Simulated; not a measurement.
# CH4BrGa: the cost of one run

Method: RKS LDA/def2-SVP.

## Step 1: The starting structure

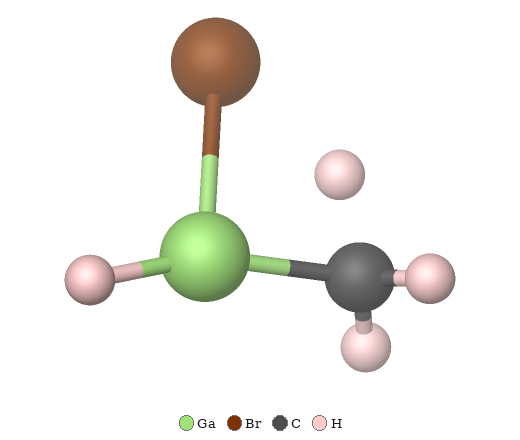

The starting structure, seen from a chosen angle (gallium green, bromine brown, carbon dark grey, hydrogen pink).

Structure file:

```xyz
7

Ga   -0.9789    0.5413   -0.4006
Br   -0.0301    1.1210    2.1946
C     0.6217   -0.6814   -0.3515
H     0.7741   -0.2224    0.9483
H    -2.2524    1.3602   -0.9301
H     0.4316   -1.7473   -0.4525
H     1.4339   -0.3715   -1.0082
```

## Step 2: A restrained relaxation towards end A

Springs on the bonds that form and break draw the guess towards this end; the thresholds are loose.

Input file input.yaml:

```yaml
crystal:
  periodic: [false, false, false]
  atoms:
    - { symbol: Ga, position_ang: [-0.9789, 0.5413, -0.4006] }
    - { symbol: Br, position_ang: [-0.0301, 1.121, 2.1946] }
    - { symbol: C, position_ang: [0.6217, -0.6814, -0.3515] }
    - { symbol: H, position_ang: [0.7741, -0.2224, 0.9483] }
    - { symbol: H, position_ang: [-2.2524, 1.3602, -0.9301] }
    - { symbol: H, position_ang: [0.4316, -1.7473, -0.4525] }
    - { symbol: H, position_ang: [1.4339, -0.3715, -1.0082] }
basis:
  gaussian: { orbitals: def2-SVP }
hamiltonian:
  xc: lda
relax:
  f_tol: 0.15
  max_steps: 25
  restrain:
    - { distance: [3, 1], at: 2.81, k: 30.0 }
    - { distance: [0, 1], at: 2.42, k: 30.0 }
    - { distance: [3, 2], at: 1.07, k: 30.0 }
```

Run with:

```bash
$ dft run input.yaml --threads 2 --pin off --max-ram 3072MiB --backend cpu --events-out ev --progress --plain --runs-dir out
```

**Question.** How long does this run take on 2 threads of Arm Neoverse V2, shared host, and how much memory does it need?

About 7.2 s, with a peak of 0.14 GiB.
